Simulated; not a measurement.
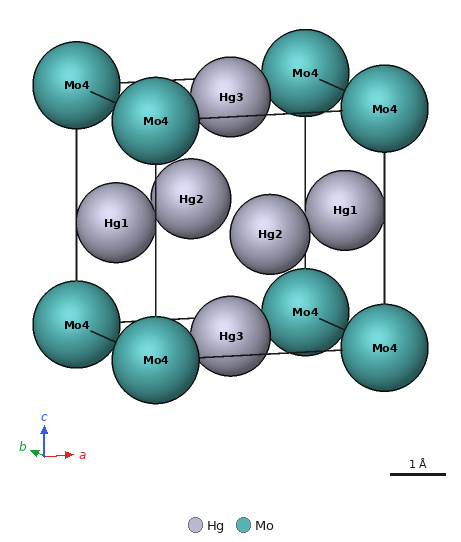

Fig. 1: The structure as given in the input (spheres-only view of the cell of the calculation, seen slightly off an axis; atoms are numbered from 1 in the order of the input).

Hg₃Mo: geometry relaxation (part 1 of 2)

The run: geometry relaxation of Hg₃Mo (4 atoms in the cell). Method and program: DFT PBE, scalar-relativistic, plane waves, PAW, no spin polarisation.

The structure was made by swapping elements on the sites of another compound; it need not be a known phase. It belongs to a series of runs on one base structure; here: Cu3Au (L1_2) type (Pm-3m, No. 221). Figures and captions count atoms from 1; the log counts them from 0 in places.

What the program printed:
```
Engine: dft, x86_64-unknown-linux-gnu
Pseudopotentials: kind: paw
Pseudopotential: Hg, paw, valence charge 20, recommended cutoff 420 eV (normal), Hg.paw
Pseudopotential: Mo, paw, valence charge 14, recommended cutoff 420 eV (normal), Mo.paw
Functional definition: PBE
  parameter kappa = 0.804
  parameter beta = 0.06672455060314922
  exchange = pbe_x(kappa = kappa, mu = beta*pi^2/3)
  correlation = pbe_c(beta = beta)
Crystal: 4 atoms, lattice volume = 87.904 Å³
Basis set: ecut = 420 eV, 1743 PW (Γ), exchange–correlation on 60×60×60 points (8 copies of the dense FFT grid, shifted against one another)
Bands: 45, of which v1, the nominal top of the filled ones, is band 37 counted from 1 (36 counted from 0)
Symmetry: 48 space group operations
Space group: Pm-3m (ITA 221), of the structure as read, at distance tolerance 4.4e-5 Å
k-points: 10 of 64
Non-local potential: Hg, projectors of the file, l = 0: 3, l = 1: 2, l = 2: 2, l = 3: 1
Non-local potential: Mo, projectors of the file, l = 0: 3, l = 1: 2, l = 2: 2, l = 3: 1
PAW form: soft (Blöchl's): semilocal exchange-correlation on the pseudo side does not see the compensation charge
PAW one-centre angular grid: Hg, 590 points (default); XC on 64 Gauss nodes
PAW one-centre angular grid: Mo, 590 points (default); XC on 64 Gauss nodes
Initial density: superposition of atomic densities (neutral atoms: chi_scale 0, normalization atom), corrected by the library's trained network
Initial wavefunctions: pseudopotential atomic-orbital guess
Functional: x = pbe(κ = 0.804, μ = 0.2195149727645171), c = pbe(β = 0.06672455060314922)
SCF iter   1: F=—  HF=-46393.898340 eV  |F-HF|=—  |Δ(HF+E_count)|=         —  Δρ=3.38e-3  dr2=3.57e-3  ethr=1.77e-3  ⟨swp⟩=6.6  Hψ=1557  notcnv=0  defer=3
preconditioner: auto → Kerker (q_TF=auto, 2.651 Å⁻¹)  [metal: Δε(μ)=0.033 eV  Ē_g=9.337 eV  σ=0.100 eV  W_gap=0.19  n_scr=26 (ndim 8)  ℏωp=25.7 eV  f_vac=0.000  D(μ)=4.02/eV (n_scr^D=32)]
SCF iter   2: F=—  HF=-46393.901349 eV  |F-HF|=—  |Δ(HF+E_count)|=   3.01e-3  Δρ=1.98e-3  dr2=1.20e-3  ethr=4.82e-6  ⟨swp⟩=2.0  Hψ=710  notcnv=0  defer=4
SCF iter   3: F=—  HF=-46393.901690 eV  |F-HF|=—  |Δ(HF+E_count)|=   3.41e-4  Δρ=2.46e-4  dr2=4.43e-5  ethr=1.63e-6  ⟨swp⟩=1.9  Hψ=470  notcnv=0  defer=4
SCF iter   4: F=—  HF=-46393.901742 eV  |F-HF|=—  |Δ(HF+E_count)|=   5.18e-5  Δρ=7.61e-5  dr2=5.85e-6  ethr=5.99e-8  ⟨swp⟩=2.0  Hψ=476  notcnv=0  defer=4
SCF iter   5: F=—  HF=-46393.901743 eV  |F-HF|=—  |Δ(HF+E_count)|=   1.26e-6  Δρ=2.18e-5  dr2=4.88e-7  ethr=7.91e-9  ⟨swp⟩=2.1  Hψ=630  notcnv=0  defer=4
SCF iter   6: F=-46393.901743 eV  HF=-46393.901743 eV  |F-HF|=1.50e-9  |Δ(HF+E_count)|=   1.41e-7  Δρ=7.26e-6  dr2=7.30e-8  ethr=1.35e-10  ⟨swp⟩=8.1  Hψ=1720  notcnv=0
SCF 1 converged in 6 iterations: F = -46393.901743 eV  dr2 = 7.30e-8
  greatest PAW one-centre occupation: 1.000 electrons in one spin orbital (limit 2), on the Hg atom at site 2 (counted from 0), in its partial waves of l = 0
relax step   1: F+E_penalty+E_count = -46393.90174308 eV  Δ(F+E_penalty+E_count) = +0.000e0 eV  max|allowed force component| = 5.564e-29 eV/Å  Δτ_max = 0.0000 Å  P = -8.454 GPa  Ω = 87.904 Å³  (6 SCF iters, dr2 threshold 1.00e-7 eV, accepted)
Crystal: 4 atoms, lattice volume = 75.664 Å³
Basis set: ecut = 420 eV, 1419 PW (Γ), exchange–correlation on 60×60×60 points (8 copies of the dense FFT grid, shifted against one another)
Initial density: handed on by an earlier stage of this run
Initial wavefunctions: those handed on with the density
iter 1 solved again at ethr=1.96e-4 eV; its pass at ethr=3.10e-3 eV (dr2=1.45e-1 eV) is discarded
SCF iter   1: F=—  HF=-46394.143421 eV  |F-HF|=—  |Δ(HF+E_count)|=         —  Δρ=1.00e-2  dr2=1.47e-1  ethr=1.96e-4  ⟨swp⟩=1.2  Hψ=1993  notcnv=0
preconditioner: auto → Kerker (q_TF=auto, 2.718 Å⁻¹)  [metal: Δε(μ)=0.031 eV  Ē_g=10.223 eV  σ=0.100 eV  W_gap=0.17  n_scr=26 (ndim 8)  ℏωp=27.7 eV  f_vac=0.000  D(μ)=3.28/eV (n_scr^D=26)]
SCF iter   2: F=—  HF=-46394.121701 eV  |F-HF|=—  |Δ(HF+E_count)|=   2.17e-2  Δρ=5.39e-3  dr2=4.92e-2  ethr=1.96e-4  ⟨swp⟩=1.0  Hψ=450  notcnv=0
SCF iter   3: F=—  HF=-46394.111344 eV  |F-HF|=—  |Δ(HF+E_count)|=   1.04e-2  Δρ=1.41e-3  dr2=2.63e-3  ethr=6.64e-5  ⟨swp⟩=2.1  Hψ=591  notcnv=0
SCF iter   4: F=—  HF=-46394.110765 eV  |F-HF|=—  |Δ(HF+E_count)|=   5.79e-4  Δρ=3.16e-4  dr2=1.81e-4  ethr=3.56e-6  ⟨swp⟩=2.8  Hψ=824  notcnv=0  defer=1
SCF iter   5: F=—  HF=-46394.110745 eV  |F-HF|=—  |Δ(HF+E_count)|=   2.03e-5  Δρ=1.23e-4  dr2=1.82e-5  ethr=2.45e-7  ⟨swp⟩=2.0  Hψ=635  notcnv=0  defer=1
SCF iter   6: F=—  HF=-46394.110742 eV  |F-HF|=—  |Δ(HF+E_count)|=   2.29e-6  Δρ=3.45e-5  dr2=9.42e-7  ethr=2.46e-8  ⟨swp⟩=2.0  Hψ=631  notcnv=0  defer=1
SCF iter   7: F=-46394.110743 eV  HF=-46394.110743 eV  |F-HF|=3.96e-9  |Δ(HF+E_count)|=   7.90e-8  Δρ=6.13e-6  dr2=2.90e-8  ethr=5.41e-10  ⟨swp⟩=7.7  Hψ=1806  notcnv=0
SCF 2 converged in 7 iterations: F = -46394.110743 eV  dr2 = 2.90e-8
  greatest PAW one-centre occupation: 1.000 electrons in one spin orbital (limit 2), on the Hg atom at site 0 (counted from 0), in its partial waves of l = 0
relax step   2: F+E_penalty+E_count = -46394.11074253 eV  Δ(F+E_penalty+E_count) = -2.090e-1 eV  max|allowed force component| = 7.139e-29 eV/Å  Δτ_max = 0.0000 Å  P = +5.601 GPa  Ω = 75.664 Å³  energy of the carried Pulay correction = +3.812e-3 eV  (7 SCF iters, dr2 threshold 4.00e-7 eV, accepted)
Crystal: 4 atoms, lattice volume = 80.109 Å³
Basis set: ecut = 420 eV, 1551 PW (Γ), exchange–correlation on 60×60×60 points (8 copies of the dense FFT grid, shifted against one another)
iter 1 solved again at ethr=5.17e-5 eV; its pass at ethr=3.10e-3 eV (dr2=3.83e-2 eV) is discarded
SCF iter   1: F=—  HF=-46394.170155 eV  |F-HF|=—  |Δ(HF+E_count)|=         —  Δρ=4.48e-3  dr2=3.89e-2  ethr=5.17e-5  ⟨swp⟩=1.2  Hψ=2027  notcnv=0
preconditioner: auto → Kerker (q_TF=auto, 2.692 Å⁻¹)  [metal: Δε(μ)=0.042 eV  Ē_g=9.996 eV  σ=0.100 eV  W_gap=0.23  n_scr=26 (ndim 8)  ℏωp=26.9 eV  f_vac=0.000  D(μ)=3.15/eV (n_scr^D=26)]
SCF iter   2: F=—  HF=-46394.165259 eV  |F-HF|=—  |Δ(HF+E_count)|=   4.90e-3  Δρ=2.36e-3  dr2=1.25e-2  ethr=5.17e-5  ⟨swp⟩=1.0  Hψ=450  notcnv=0
SCF iter   3: F=—  HF=-46394.162973 eV  |F-HF|=—  |Δ(HF+E_count)|=   2.29e-3  Δρ=6.02e-4  dr2=5.59e-4  ethr=1.68e-5  ⟨swp⟩=2.0  Hψ=580  notcnv=0
SCF iter   4: F=—  HF=-46394.162826 eV  |F-HF|=—  |Δ(HF+E_count)|=   1.47e-4  Δρ=1.46e-4  dr2=4.59e-5  ethr=7.56e-7  ⟨swp⟩=2.2  Hψ=652  notcnv=0
SCF iter   5: F=—  HF=-46394.162789 eV  |F-HF|=—  |Δ(HF+E_count)|=   3.70e-5  Δρ=5.44e-5  dr2=3.83e-6  ethr=6.20e-8  ⟨swp⟩=2.1  Hψ=643  notcnv=0
SCF iter   6: F=-46394.162789 eV  HF=-46394.162789 eV  |F-HF|=1.57e-8  |Δ(HF+E_count)|=   4.06e-7  Δρ=1.47e-5  dr2=1.91e-7  ethr=5.41e-10  ⟨swp⟩=6.2  Hψ=1789  notcnv=0
SCF 3 converged in 6 iterations: F = -46394.162789 eV  dr2 = 1.91e-7
relax step   3: F+E_penalty+E_count = -46394.16278868 eV  Δ(F+E_penalty+E_count) = -5.205e-2 eV  max|allowed force component| = 2.337e-29 eV/Å  Δτ_max = 0.0000 Å  P = -1.315 GPa  Ω = 80.109 Å³  energy of the carried Pulay correction = +2.363e-3 eV  (6 SCF iters, dr2 threshold 4.00e-7 eV, accepted)
Crystal: 4 atoms, lattice volume = 79.224 Å³
iter 1 solved again at ethr=1.23e-6 eV; its pass at ethr=3.10e-3 eV (dr2=9.09e-4 eV) is discarded
SCF iter   1: F=—  HF=-46394.167330 eV  |F-HF|=—  |Δ(HF+E_count)|=         —  Δρ=8.21e-4  dr2=1.20e-3  ethr=1.23e-6  ⟨swp⟩=2.0  Hψ=1945  notcnv=0
preconditioner: auto → Kerker (q_TF=auto, 2.697 Å⁻¹)  [metal: Δε(μ)=0.016 eV  Ē_g=10.004 eV  σ=0.100 eV  W_gap=0.09  n_scr=26 (ndim 8)  ℏωp=27.0 eV  f_vac=0.000  D(μ)=3.21/eV (n_scr^D=26)]
SCF iter   2: F=—  HF=-46394.167161 eV  |F-HF|=—  |Δ(HF+E_count)|=   1.68e-4  Δρ=4.26e-4  dr2=3.79e-4  ethr=1.23e-6  ⟨swp⟩=1.0  Hψ=450  notcnv=0
SCF iter   3: F=—  HF=-46394.167126 eV  |F-HF|=—  |Δ(HF+E_count)|=   3.51e-5  Δρ=1.09e-4  dr2=2.08e-5  ethr=5.12e-7  ⟨swp⟩=1.7  Hψ=529  notcnv=0
SCF iter   4: F=—  HF=-46394.167121 eV  |F-HF|=—  |Δ(HF+E_count)|=   5.47e-6  Δρ=3.31e-5  dr2=1.78e-6  ethr=2.81e-8  ⟨swp⟩=2.2  Hψ=650  notcnv=0
iter 5 did not close the SCF: its close was put off for the readings that it lacked (scf_convergence_deferred on its scf_iter line)
SCF iter   5: F=-46394.167120 eV  HF=-46394.167120 eV  |F-HF|=7.79e-8  |Δ(HF+E_count)|=   5.27e-7  Δρ=1.28e-5  dr2=2.02e-7  ethr=2.40e-9  ⟨swp⟩=2.0  Hψ=649  notcnv=0
SCF iter   6: F=-46394.167120 eV  HF=-46394.167120 eV  |F-HF|=1.35e-9  |Δ(HF+E_count)|=   2.78e-8  Δρ=3.05e-6  dr2=8.34e-9  ethr=2.73e-10  ⟨swp⟩=2.5  Hψ=1563  notcnv=0
SCF 4 converged in 6 iterations: F = -46394.167120 eV  dr2 = 8.34e-9
relax step   4: F+E_penalty+E_count = -46394.16712020 eV  Δ(F+E_penalty+E_count) = -4.332e-3 eV  max|allowed force component| = 3.764e-29 eV/Å  Δτ_max = 0.0000 Å  P = -0.137 GPa  Ω = 79.224 Å³  energy of the carried Pulay correction = +2.645e-3 eV  (6 SCF iters, dr2 threshold 4.00e-7 eV, accepted)
Initial wavefunctions: pseudopotential atomic-orbital guess (no wavefunctions were taken with the density)
iter 1 solved again at ethr=3.78e-8 eV; its pass at ethr=3.10e-3 eV (dr2=2.80e-5 eV) is discarded
SCF iter   1: F=—  HF=-46394.164398 eV  |F-HF|=—  |Δ(HF+E_count)|=         —  Δρ=2.68e-4  dr2=9.40e-6  ethr=3.78e-8  ⟨swp⟩=3.0  Hψ=2652  notcnv=0
preconditioner: auto → Kerker (q_TF=auto, 2.697 Å⁻¹)  [metal: Δε(μ)=0.019 eV  Ē_g=10.015 eV  σ=0.100 eV  W_gap=0.11  n_scr=26 (ndim 8)  ℏωp=27.0 eV  f_vac=0.000  D(μ)=3.19/eV (n_scr^D=26)]
SCF iter   2: F=—  HF=-46394.164383 eV  |F-HF|=—  |Δ(HF+E_count)|=   1.50e-5  Δρ=1.40e-4  dr2=2.33e-6  ethr=1.27e-8  ⟨swp⟩=2.0  Hψ=769  notcnv=0
SCF iter   3: F=—  HF=-46394.164394 eV  |F-HF|=—  |Δ(HF+E_count)|=   1.12e-5  Δρ=1.79e-5  dr2=6.65e-8  ethr=3.15e-9  ⟨swp⟩=2.8  Hψ=931  notcnv=0
iter 4 did not close the SCF: its close was put off for the readings that it lacked (scf_convergence_deferred on its scf_iter line)
SCF iter   4: F=-46394.164394 eV  HF=-46394.164394 eV  |F-HF|=3.49e-10  |Δ(HF+E_count)|=   3.41e-8  Δρ=1.08e-6  dr2=1.06e-9  ethr=8.99e-11  ⟨swp⟩=2.0  Hψ=638  notcnv=0
iter 5 did not close the SCF: its close was put off for the readings that it lacked (scf_convergence_deferred on its scf_iter line)
SCF iter   5: F=-46394.164394 eV  HF=-46394.164394 eV  |F-HF|=6.55e-11  |Δ(HF+E_count)|=  2.40e-10  Δρ=2.23e-7  dr2=1.09e-10  ethr=1.44e-12  ⟨swp⟩=2.6  Hψ=804  notcnv=0
SCF iter   6: F=-46394.164394 eV  HF=-46394.164394 eV  |F-HF|=1.46e-11  |Δ(HF+E_count)|=  2.18e-11  Δρ=9.79e-8  dr2=1.62e-11  ethr=1.00e-12  ⟨swp⟩=2.4  Hψ=1194  notcnv=0
SCF 5 converged in 6 iterations: F = -46394.164394 eV  dr2 = 1.62e-11
relax step   5: F+E_penalty+E_count = -46394.16439445 eV  Δ(F+E_penalty+E_count) = +2.726e-3 eV  max|allowed force component| = 1.446e-29 eV/Å  Δτ_max = 0.0000 Å  P = -0.140 GPa  Ω = 79.224 Å³  stress off target by 1.40e-1 GPa  SCF on the basis re-selected at this cell (its energy is not comparable with the rows above)  (6 SCF iters)
```

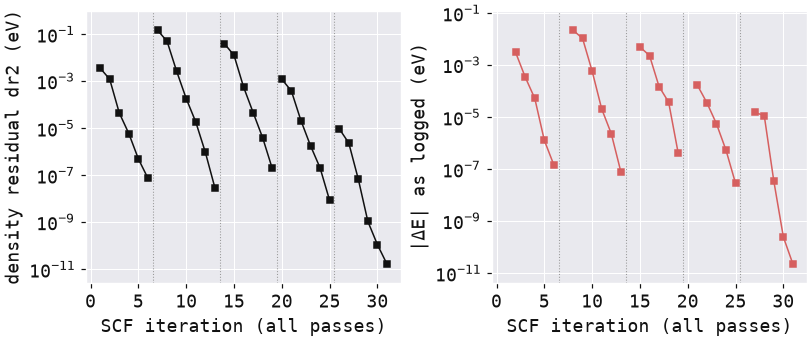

Fig. 2: Convergence of the self-consistent field: density residual dr2 and size of the energy change against the SCF iteration. The dotted lines part the SCF passes of the relaxation: geometry steps, rejected trials and re-solves on a re-selected basis. The 5 passes take 6 to 7 iterations each, 31 in all.

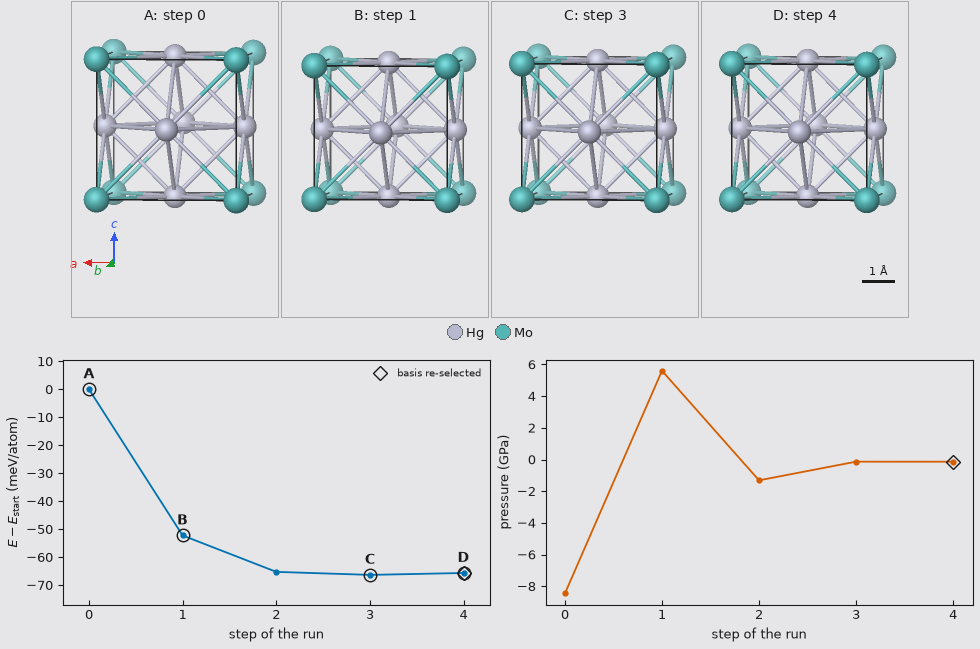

Fig. 3: Frames of the relaxation (ball-and-stick view of the cell of the calculation, seen at an oblique angle) above the curves, on which the letters mark them (the first geometry is step 0 here and step 1 in the log).

Timing: the PBE cell relaxation behind this (4 atoms in its input) needed 20 s on one thread of Intel Xeon Platinum 8488C (Sapphire Rapids), with a peak memory of 0.4 GiB. Command: `dft run input.yaml --threads 1 --pin off --max-ram 2560MiB --backend cpu --events-out ev --progress --plain --runs-dir out`. The host was shared, and the program was a development build.
